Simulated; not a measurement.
# C2H6B (charge +1): single-point calculation

The run: single-point calculation of C2H6B, charge +1. Method and program: HF/def2-TZVP, RHF.

The geometry was optimised with B3LYP/def2-SVP.

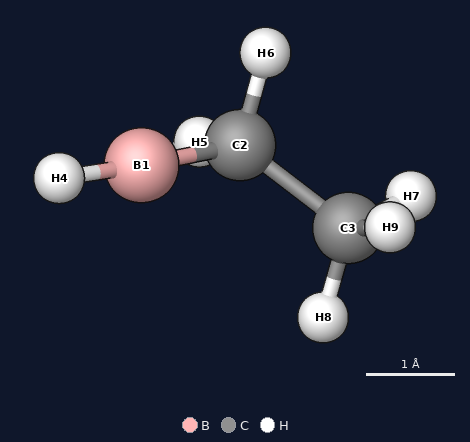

The structure (ball-and-stick view, seen at a tilt; atoms are numbered from 1 in the order of the input). Bond lengths as drawn: B–C 1.46 Å, B–H 1.19 Å, C–C 1.56 Å and C–H 1.10 to 1.12 Å.

**Results in brief**

```tsv
quantity	value
outcome	converged
total energy	−103.635438 hartree
basis functions	129
SCF solution under orbital rotations	stable
hardware	1 thread of Arm Neoverse V2, 24 GiB of memory available, shared host
wall time	0.68 s
peak memory	0.17 GiB
```

**Input file**
```yaml
crystal:
  periodic: [false, false, false]
  atoms:
    - {symbol: B, position_ang: [-1.170573, 0.719299, -0.771098]}
    - {symbol: C, position_ang: [0.184600, 0.402953, -0.336789]}
    - {symbol: C, position_ang: [0.446534, -0.745114, 0.693695]}
    - {symbol: H, position_ang: [-2.256159, 1.013968, -1.154927]}
    - {symbol: H, position_ang: [0.734219, 0.226183, -1.296605]}
    - {symbol: H, position_ang: [0.578366, 1.384133, 0.033094]}
    - {symbol: H, position_ang: [1.528660, -0.801233, 0.869451]}
    - {symbol: H, position_ang: [0.100329, -1.709501, 0.299702]}
    - {symbol: H, position_ang: [-0.057577, -0.536789, 1.646377]}
basis:
  gaussian:
    orbitals: def2-TZVP
magnetization:
  spin_polarized: false
hamiltonian:
  xc: hf
total_charge: 1
```

Launched with:
```bash
dft run input.yaml --threads 1 --pin off --max-ram 3480MiB --events-out events.jsonl --progress --plain --runs-dir runs
```

**The program's output**
```
Functional definition: HF
  name "HF"
  exchange = exact_x
  correlation = 0
955 factors; their error is unknown
mean field evaluation 1: about -2814.8655 eV, gradient 4.6e1 eV
mean field evaluation 2: about -2818.8429 eV, gradient 2.2e1 eV
mean field evaluation 4: about -2820.0453 eV, gradient 4.7e-1 eV
mean field evaluation 8: about -2820.0637 eV, gradient 3.5e-1 eV
mean field -2820.06393078 eV, -103.6354379483 hartree, gradient 2.3e-5 eV, S^2 0.000000; 0 other end points of the search recorded, 0 dependent functions left out
reference -2820.06393078 eV, -103.6354379483 hartree; 11, 11 occupied and 118, 118 virtual orbitals, 955 factors
Total energy: -2820.06393078 eV, -103.6354379483 hartree
```
